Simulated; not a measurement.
**Molecular dynamics of HfNH₃OF₂ (part 1 of 2)**

System: HfNH₃OF₂.
Method: RKS PBE-D4/def2-SVP.

It belongs to a series of runs on one base structure; here: dynamics from the start.

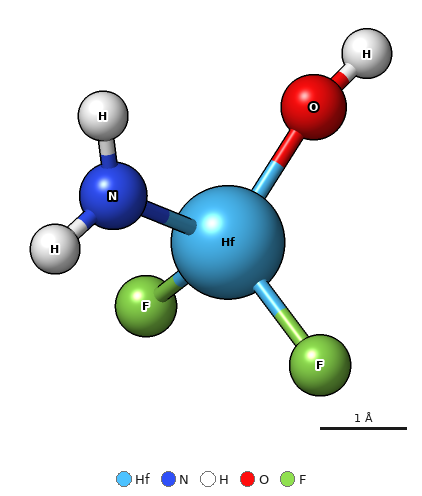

The starting structure (ball-and-stick view, seen at a tilt). Sticks mark near contacts. Bond lengths as drawn: F–Hf 1.93 Å, Hf–N 2.04 Å, Hf–O 1.93 Å, H–N 1.03 Å and H–O 0.97 Å.

### The input
```yaml
crystal:
  periodic: [false, false, false]
  atoms:
    - { symbol: Hf, position_ang: [-0.022044, -0.118347, 0.049982] }
    - { symbol: "N", position_ang: [-0.011681, -0.009536, 2.083242] }
    - { symbol: H, position_ang: [-0.842888, 0.100765, 2.675927] }
    - { symbol: H, position_ang: [0.811407, -0.05342, 2.693364] }
    - { symbol: O, position_ang: [1.817976, -0.328964, -0.492798] }
    - { symbol: H, position_ang: [2.630198, -0.436299, -1.003439] }
    - { symbol: F, position_ang: [-0.861841, 1.477882, -0.648291] }
    - { symbol: F, position_ang: [-1.165926, -1.584181, -0.481885] }
basis:
  gaussian: { orbitals: def2-SVP }
hamiltonian:
  xc: pbe
  dispersion: d4
md:
  timestep: 0.25
  n_steps: 100
  ensemble: nve
  temperature: 700.0
  initial_velocities: maxwell_boltzmann
  seed: 670361
```

Command:
```bash
dft run input.yaml --threads 2 --pin off --max-ram 3072MiB --backend cpu --events-out ev --progress --plain --runs-dir out
```

### The program's output
```
Engine: dft, aarch64-unknown-linux-gnu
Functional definition: PBE
  parameter kappa = 0.804
  parameter beta = 0.06672455060314922
  exchange = pbe_x(kappa = kappa, mu = beta*pi^2/3)
  correlation = pbe_c(beta = beta)
1099 factors; their error is unknown
mean field evaluation 1: about -10300.8595 eV, gradient 9.8e1 eV
mean field evaluation 2: about -10166.1521 eV, gradient 2.6e2 eV
mean field evaluation 4: about -10317.6133 eV, gradient 2.3e1 eV
mean field evaluation 8: about -10318.5825 eV, gradient 2.0e-1 eV
mean field evaluation 16: about -10318.5020 eV, gradient 2.7e-3 eV
mean field -10318.50195574 eV, -379.1979527415 hartree, gradient 1.6e-5 eV, S^2 0.000000; 0 other end points of the search recorded, 0 dependent functions left out
the calculation of the forces begins
reference -10318.50202999 eV, -379.1979554701 hartree; 24, 24 occupied and 79, 79 virtual orbitals, 1099 factors
md step     0: t =     0.00 fs  T =   700.0 K  F+E_penalty+E_count = -10318.62667163 eV  E_kin = 0.542892 eV  conserved = -10318.08377963 eV  (29 SCF iters)
these checks for a lower state are left out or cut short: starts, cluster_reference, orbital_swaps, neighbouring_geometries, increment
1099 factors; their error is unknown
mean field -10318.49838211 eV, -379.1978214131 hartree, gradient 1.0e-5 eV, S^2 0.000000; 0 other end points of the search recorded, 0 dependent functions left out
the calculation of the forces begins
reference -10318.49845638 eV, -379.1978241424 hartree; 24, 24 occupied and 79, 79 virtual orbitals, 1099 factors
md step     1: t =     0.25 fs  T =   695.5 K  F+E_penalty+E_count = -10318.62314926 eV  E_kin = 0.539364 eV  conserved = -10318.08378566 eV  (31 SCF iters)
[... from here on the SCF iterations and repeated set-up lines of each step are left out, up to the last step ...]
md step     2: t =     0.50 fs  T =   682.2 K  F+E_penalty+E_count = -10318.61284379 eV  E_kin = 0.529114 eV  conserved = -10318.08373020 eV  (31 SCF iters)
md step     3: t =     0.75 fs  T =   661.7 K  F+E_penalty+E_count = -10318.59677401 eV  E_kin = 0.513162 eV  conserved = -10318.08361177 eV  (31 SCF iters)
md step     4: t =     1.00 fs  T =   636.3 K  F+E_penalty+E_count = -10318.57692923 eV  E_kin = 0.493487 eV  conserved = -10318.08344255 eV  (31 SCF iters)
md step     5: t =     1.25 fs  T =   609.6 K  F+E_penalty+E_count = -10318.55606294 eV  E_kin = 0.472813 eV  conserved = -10318.08324954 eV  (31 SCF iters)
md step     6: t =     1.50 fs  T =   585.6 K  F+E_penalty+E_count = -10318.53726262 eV  E_kin = 0.454192 eV  conserved = -10318.08307089 eV  (31 SCF iters)
md step     7: t =     1.75 fs  T =   567.9 K  F+E_penalty+E_count = -10318.52335721 eV  E_kin = 0.440411 eV  conserved = -10318.08294665 eV  (31 SCF iters)
md step     8: t =     2.00 fs  T =   558.8 K  F+E_penalty+E_count = -10318.51630319 eV  E_kin = 0.433397 eV  conserved = -10318.08290653 eV  (30 SCF iters)
md step     9: t =     2.25 fs  T =   559.3 K  F+E_penalty+E_count = -10318.51673171 eV  E_kin = 0.433772 eV  conserved = -10318.08295991 eV  (30 SCF iters)
md step    10: t =     2.50 fs  T =   568.3 K  F+E_penalty+E_count = -10318.52380582 eV  E_kin = 0.440713 eV  conserved = -10318.08309254 eV  (30 SCF iters)
md step    11: t =     2.75 fs  T =   583.0 K  F+E_penalty+E_count = -10318.53543634 eV  E_kin = 0.452165 eV  conserved = -10318.08327174 eV  (31 SCF iters)
md step    12: t =     3.00 fs  T =   600.0 K  F+E_penalty+E_count = -10318.54877979 eV  E_kin = 0.465322 eV  conserved = -10318.08345740 eV  (31 SCF iters)
md step    13: t =     3.25 fs  T =   615.3 K  F+E_penalty+E_count = -10318.56085430 eV  E_kin = 0.477241 eV  conserved = -10318.08361378 eV  (31 SCF iters)
md step    14: t =     3.50 fs  T =   625.8 K  F+E_penalty+E_count = -10318.56909737 eV  E_kin = 0.485380 eV  conserved = -10318.08371745 eV  (31 SCF iters)
md step    15: t =     3.75 fs  T =   629.2 K  F+E_penalty+E_count = -10318.57174273 eV  E_kin = 0.487983 eV  conserved = -10318.08375965 eV  (31 SCF iters)
md step    16: t =     4.00 fs  T =   624.4 K  F+E_penalty+E_count = -10318.56797525 eV  E_kin = 0.484231 eV  conserved = -10318.08374406 eV  (31 SCF iters)
md step    17: t =     4.25 fs  T =   611.4 K  F+E_penalty+E_count = -10318.55789230 eV  E_kin = 0.474210 eV  conserved = -10318.08368239 eV  (31 SCF iters)
md step    18: t =     4.50 fs  T =   591.5 K  F+E_penalty+E_count = -10318.54233617 eV  E_kin = 0.458746 eV  conserved = -10318.08358970 eV  (51 SCF iters)
md step    19: t =     4.75 fs  T =   566.3 K  F+E_penalty+E_count = -10318.52266679 eV  E_kin = 0.439186 eV  conserved = -10318.08348089 eV  (32 SCF iters)
md step    20: t =     5.00 fs  T =   537.9 K  F+E_penalty+E_count = -10318.50052945 eV  E_kin = 0.417160 eV  conserved = -10318.08336899 eV  (32 SCF iters)
md step    21: t =     5.25 fs  T =   508.5 K  F+E_penalty+E_count = -10318.47764890 eV  E_kin = 0.394385 eV  conserved = -10318.08326393 eV  (32 SCF iters)
md step    22: t =     5.50 fs  T =   480.3 K  F+E_penalty+E_count = -10318.45566560 eV  E_kin = 0.372493 eV  conserved = -10318.08317298 eV  (32 SCF iters)
md step    23: t =     5.75 fs  T =   455.0 K  F+E_penalty+E_count = -10318.43601363 eV  E_kin = 0.352913 eV  conserved = -10318.08310102 eV  (32 SCF iters)
md step    24: t =     6.00 fs  T =   434.2 K  F+E_penalty+E_count = -10318.41983537 eV  E_kin = 0.336784 eV  conserved = -10318.08305122 eV  (32 SCF iters)
md step    25: t =     6.25 fs  T =   418.9 K  F+E_penalty+E_count = -10318.40792491 eV  E_kin = 0.324899 eV  conserved = -10318.08302554 eV  (32 SCF iters)
md step    26: t =     6.50 fs  T =   409.6 K  F+E_penalty+E_count = -10318.40069301 eV  E_kin = 0.317668 eV  conserved = -10318.08302493 eV  (32 SCF iters)
md step    27: t =     6.75 fs  T =   406.3 K  F+E_penalty+E_count = -10318.39814898 eV  E_kin = 0.315099 eV  conserved = -10318.08304976 eV  (32 SCF iters)
md step    28: t =     7.00 fs  T =   408.5 K  F+E_penalty+E_count = -10318.39989672 eV  E_kin = 0.316797 eV  conserved = -10318.08309934 eV  (32 SCF iters)
md step    29: t =     7.25 fs  T =   415.2 K  F+E_penalty+E_count = -10318.40514725 eV  E_kin = 0.321975 eV  conserved = -10318.08317197 eV  (32 SCF iters)
md step    30: t =     7.50 fs  T =   424.8 K  F+E_penalty+E_count = -10318.41275113 eV  E_kin = 0.329487 eV  conserved = -10318.08326435 eV  (32 SCF iters)
md step    31: t =     7.75 fs  T =   435.7 K  F+E_penalty+E_count = -10318.42125807 eV  E_kin = 0.337887 eV  conserved = -10318.08337096 eV  (32 SCF iters)
md step    32: t =     8.00 fs  T =   445.5 K  F+E_penalty+E_count = -10318.42901236 eV  E_kin = 0.345529 eV  conserved = -10318.08348359 eV  (32 SCF iters)
md step    33: t =     8.25 fs  T =   452.2 K  F+E_penalty+E_count = -10318.43429126 eV  E_kin = 0.350701 eV  conserved = -10318.08359050 eV  (32 SCF iters)
md step    34: t =     8.50 fs  T =   453.6 K  F+E_penalty+E_count = -10318.43549178 eV  E_kin = 0.351814 eV  conserved = -10318.08367743 eV  (32 SCF iters)
md step    35: t =     8.75 fs  T =   448.2 K  F+E_penalty+E_count = -10318.43135729 eV  E_kin = 0.347629 eV  conserved = -10318.08372836 eV  (32 SCF iters)
md step    36: t =     9.00 fs  T =   435.2 K  F+E_penalty+E_count = -10318.42122390 eV  E_kin = 0.337496 eV  conserved = -10318.08372837 eV  (32 SCF iters)
md step    37: t =     9.25 fs  T =   414.6 K  F+E_penalty+E_count = -10318.40524278 eV  E_kin = 0.321575 eV  conserved = -10318.08366770 eV  (32 SCF iters)
md step    38: t =     9.50 fs  T =   388.1 K  F+E_penalty+E_count = -10318.38451594 eV  E_kin = 0.300969 eV  conserved = -10318.08354652 eV  (32 SCF iters)
md step    39: t =     9.75 fs  T =   358.1 K  F+E_penalty+E_count = -10318.36107462 eV  E_kin = 0.277696 eV  conserved = -10318.08337873 eV  (32 SCF iters)
md step    40: t =    10.00 fs  T =   328.1 K  F+E_penalty+E_count = -10318.33764706 eV  E_kin = 0.254455 eV  conserved = -10318.08319244 eV  (32 SCF iters)
md step    41: t =    10.25 fs  T =   302.0 K  F+E_penalty+E_count = -10318.31721347 eV  E_kin = 0.234188 eV  conserved = -10318.08302531 eV  (32 SCF iters)
md step    42: t =    10.50 fs  T =   283.0 K  F+E_penalty+E_count = -10318.30242257 eV  E_kin = 0.219508 eV  conserved = -10318.08291488 eV  (32 SCF iters)
md step    43: t =    10.75 fs  T =   273.5 K  F+E_penalty+E_count = -10318.29501613 eV  E_kin = 0.212129 eV  conserved = -10318.08288702 eV  (32 SCF iters)
md step    44: t =    11.00 fs  T =   274.0 K  F+E_penalty+E_count = -10318.29543521 eV  E_kin = 0.212488 eV  conserved = -10318.08294714 eV  (32 SCF iters)
md step    45: t =    11.25 fs  T =   283.2 K  F+E_penalty+E_count = -10318.30273705 eV  E_kin = 0.219658 eV  conserved = -10318.08307858 eV  (32 SCF iters)
md step    46: t =    11.50 fs  T =   298.6 K  F+E_penalty+E_count = -10318.31484691 eV  E_kin = 0.231598 eV  conserved = -10318.08324885 eV  (32 SCF iters)
md step    47: t =    11.75 fs  T =   316.7 K  F+E_penalty+E_count = -10318.32905341 eV  E_kin = 0.245633 eV  conserved = -10318.08342047 eV  (32 SCF iters)
md step    48: t =    12.00 fs  T =   334.0 K  F+E_penalty+E_count = -10318.34258557 eV  E_kin = 0.259024 eV  conserved = -10318.08356163 eV  (32 SCF iters)
md step    49: t =    12.25 fs  T =   347.4 K  F+E_penalty+E_count = -10318.35311151 eV  E_kin = 0.269459 eV  conserved = -10318.08365273 eV  (32 SCF iters)
md step    50: t =    12.50 fs  T =   355.1 K  F+E_penalty+E_count = -10318.35905715 eV  E_kin = 0.275370 eV  conserved = -10318.08368761 eV  (51 SCF iters)
md step    51: t =    12.75 fs  T =   355.9 K  F+E_penalty+E_count = -10318.35972021 eV  E_kin = 0.276049 eV  conserved = -10318.08367101 eV  (32 SCF iters)
md step    52: t =    13.00 fs  T =   350.2 K  F+E_penalty+E_count = -10318.35521468 eV  E_kin = 0.271601 eV  conserved = -10318.08361417 eV  (32 SCF iters)
md step    53: t =    13.25 fs  T =   338.8 K  F+E_penalty+E_count = -10318.34630859 eV  E_kin = 0.262778 eV  conserved = -10318.08353076 eV  (32 SCF iters)
md step    54: t =    13.50 fs  T =   323.4 K  F+E_penalty+E_count = -10318.33421749 eV  E_kin = 0.250784 eV  conserved = -10318.08343378 eV  (32 SCF iters)
md step    55: t =    13.75 fs  T =   305.7 K  F+E_penalty+E_count = -10318.32040024 eV  E_kin = 0.237066 eV  conserved = -10318.08333453 eV  (32 SCF iters)
md step    56: t =    14.00 fs  T =   287.7 K  F+E_penalty+E_count = -10318.30638118 eV  E_kin = 0.223140 eV  conserved = -10318.08324138 eV  (32 SCF iters)
md step    57: t =    14.25 fs  T =   271.4 K  F+E_penalty+E_count = -10318.29361066 eV  E_kin = 0.210450 eV  conserved = -10318.08316050 eV  (32 SCF iters)
md step    58: t =    14.50 fs  T =   258.2 K  F+E_penalty+E_count = -10318.28336048 eV  E_kin = 0.200264 eV  conserved = -10318.08309615 eV  (32 SCF iters)
md step    59: t =    14.75 fs  T =   249.6 K  F+E_penalty+E_count = -10318.27664930 eV  E_kin = 0.193598 eV  conserved = -10318.08305129 eV  (32 SCF iters)
md step    60: t =    15.00 fs  T =   246.5 K  F+E_penalty+E_count = -10318.27419029 eV  E_kin = 0.191162 eV  conserved = -10318.08302786 eV  (32 SCF iters)
md step    61: t =    15.25 fs  T =   249.3 K  F+E_penalty+E_count = -10318.27635545 eV  E_kin = 0.193328 eV  conserved = -10318.08302725 eV  (32 SCF iters)
md step    62: t =    15.50 fs  T =   258.0 K  F+E_penalty+E_count = -10318.28315257 eV  E_kin = 0.200102 eV  conserved = -10318.08305018 eV  (33 SCF iters)
md step    63: t =    15.75 fs  T =   272.2 K  F+E_penalty+E_count = -10318.29421444 eV  E_kin = 0.211118 eV  conserved = -10318.08309660 eV  (31 SCF iters)
md step    64: t =    16.00 fs  T =   290.9 K  F+E_penalty+E_count = -10318.30880262 eV  E_kin = 0.225637 eV  conserved = -10318.08316536 eV  (32 SCF iters)
md step    65: t =    16.25 fs  T =   312.8 K  F+E_penalty+E_count = -10318.32583104 eV  E_kin = 0.242577 eV  conserved = -10318.08325368 eV  (33 SCF iters)
md step    66: t =    16.50 fs  T =   336.0 K  F+E_penalty+E_count = -10318.34391698 eV  E_kin = 0.260561 eV  conserved = -10318.08335647 eV  (32 SCF iters)
md step    67: t =    16.75 fs  T =   358.5 K  F+E_penalty+E_count = -10318.36146886 eV  E_kin = 0.278003 eV  conserved = -10318.08346592 eV  (32 SCF iters)
md step    68: t =    17.00 fs  T =   378.1 K  F+E_penalty+E_count = -10318.37681802 eV  E_kin = 0.293247 eV  conserved = -10318.08357061 eV  (32 SCF iters)
md step    69: t =    17.25 fs  T =   392.9 K  F+E_penalty+E_count = -10318.38839999 eV  E_kin = 0.304743 eV  conserved = -10318.08365651 eV  (32 SCF iters)
md step    70: t =    17.50 fs  T =   401.3 K  F+E_penalty+E_count = -10318.39497658 eV  E_kin = 0.311269 eV  conserved = -10318.08370793 eV  (32 SCF iters)
md step    71: t =    17.75 fs  T =   402.5 K  F+E_penalty+E_count = -10318.39587743 eV  E_kin = 0.312167 eV  conserved = -10318.08371024 eV  (32 SCF iters)
md step    72: t =    18.00 fs  T =   396.6 K  F+E_penalty+E_count = -10318.39121729 eV  E_kin = 0.307563 eV  conserved = -10318.08365404 eV  (32 SCF iters)
md step    73: t =    18.25 fs  T =   384.9 K  F+E_penalty+E_count = -10318.38202575 eV  E_kin = 0.298486 eV  conserved = -10318.08353992 eV  (31 SCF iters)
md step    74: t =    18.50 fs  T =   369.8 K  F+E_penalty+E_count = -10318.37022001 eV  E_kin = 0.286838 eV  conserved = -10318.08338198 eV  (31 SCF iters)
md step    75: t =    18.75 fs  T =   354.8 K  F+E_penalty+E_count = -10318.35837017 eV  E_kin = 0.275162 eV  conserved = -10318.08320808 eV  (31 SCF iters)
md step    76: t =    19.00 fs  T =   343.2 K  F+E_penalty+E_count = -10318.34925896 eV  E_kin = 0.266204 eV  conserved = -10318.08305490 eV  (31 SCF iters)
md step    77: t =    19.25 fs  T =   338.3 K  F+E_penalty+E_count = -10318.34531400 eV  E_kin = 0.262356 eV  conserved = -10318.08295828 eV  (31 SCF iters)
md step    78: t =    19.50 fs  T =   341.8 K  F+E_penalty+E_count = -10318.34805963 eV  E_kin = 0.265118 eV  conserved = -10318.08294181 eV  (31 SCF iters)
md step    79: t =    19.75 fs  T =   354.3 K  F+E_penalty+E_count = -10318.35775745 eV  E_kin = 0.274749 eV  conserved = -10318.08300878 eV  (31 SCF iters)
md step    80: t =    20.00 fs  T =   374.2 K  F+E_penalty+E_count = -10318.37335547 eV  E_kin = 0.290214 eV  conserved = -10318.08314128 eV  (31 SCF iters)
md step    81: t =    20.25 fs  T =   399.0 K  F+E_penalty+E_count = -10318.39275948 eV  E_kin = 0.309453 eV  conserved = -10318.08330678 eV  (31 SCF iters)
md step    82: t =    20.50 fs  T =   425.3 K  F+E_penalty+E_count = -10318.41332885 eV  E_kin = 0.329860 eV  conserved = -10318.08346907 eV  (31 SCF iters)
md step    83: t =    20.75 fs  T =   449.8 K  F+E_penalty+E_count = -10318.43243468 eV  E_kin = 0.348836 eV  conserved = -10318.08359847 eV  (49 SCF iters)
md step    84: t =    21.00 fs  T =   469.7 K  F+E_penalty+E_count = -10318.44792615 eV  E_kin = 0.364248 eV  conserved = -10318.08367776 eV  (31 SCF iters)
md step    85: t =    21.25 fs  T =   483.1 K  F+E_penalty+E_count = -10318.45841246 eV  E_kin = 0.374710 eV  conserved = -10318.08370290 eV  (31 SCF iters)
md step    86: t =    21.50 fs  T =   489.5 K  F+E_penalty+E_count = -10318.46334409 eV  E_kin = 0.379664 eV  conserved = -10318.08368001 eV  (31 SCF iters)
md step    87: t =    21.75 fs  T =   489.1 K  F+E_penalty+E_count = -10318.46293441 eV  E_kin = 0.379313 eV  conserved = -10318.08362108 eV  (31 SCF iters)
md step    88: t =    22.00 fs  T =   482.8 K  F+E_penalty+E_count = -10318.45798641 eV  E_kin = 0.374447 eV  conserved = -10318.08353964 eV  (31 SCF iters)
md step    89: t =    22.25 fs  T =   472.2 K  F+E_penalty+E_count = -10318.44968676 eV  E_kin = 0.366239 eV  conserved = -10318.08344799 eV  (31 SCF iters)
md step    90: t =    22.50 fs  T =   459.1 K  F+E_penalty+E_count = -10318.43941130 eV  E_kin = 0.356055 eV  conserved = -10318.08335654 eV  (31 SCF iters)
md step    91: t =    22.75 fs  T =   445.2 K  F+E_penalty+E_count = -10318.42856229 eV  E_kin = 0.345290 eV  conserved = -10318.08327246 eV  (31 SCF iters)
```

The PBE-D4/def2-SVP dynamics run behind this (8 atoms in its input) took 2.8 min on 2 threads of Arm Neoverse V2, with a peak memory of 0.2 GiB. The host was shared, so the time is rough. The program was a development build.
